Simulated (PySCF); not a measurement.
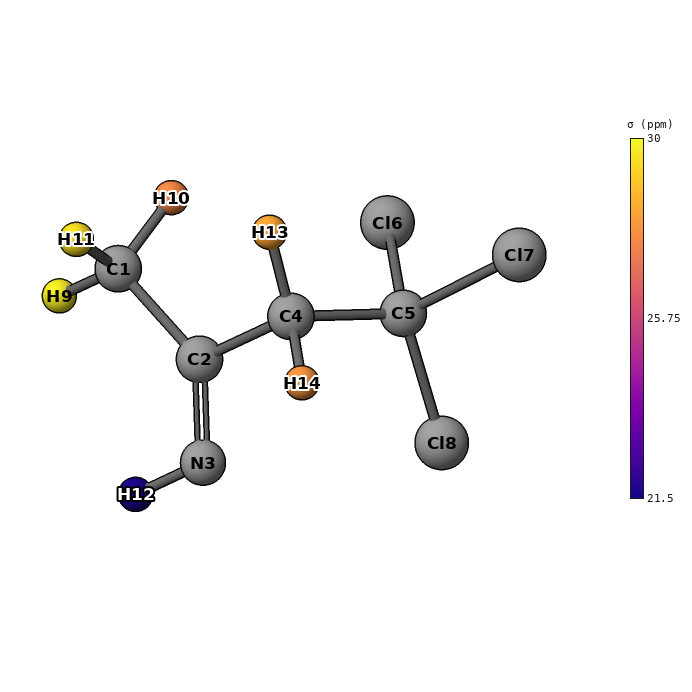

Atoms are coloured by their isotropic NMR shieldings (H only, the others grey). Geometry: a frame of a GFN2-xTB molecular-dynamics simulation, not a minimum. Level of theory: GIAO PBE0/pcSseg-1 NMR shielding, non-relativistic, gas phase (PySCF 2.14.0).

List the isotropic NMR shieldings of the H atoms.

| atom | σ (ppm) |
| --- | --- |
| H9 | 29.73 |
| H10 | 27.58 |
| H11 | 29.46 |
| H12 | 21.70 |
| H13 | 28.32 |
| H14 | 27.91 |

Time and hardware: the PBE0/pcSseg-1 NMR shielding run behind this needed 19 s of wall time on one thread of Intel Xeon 6975P-C. Shared host.
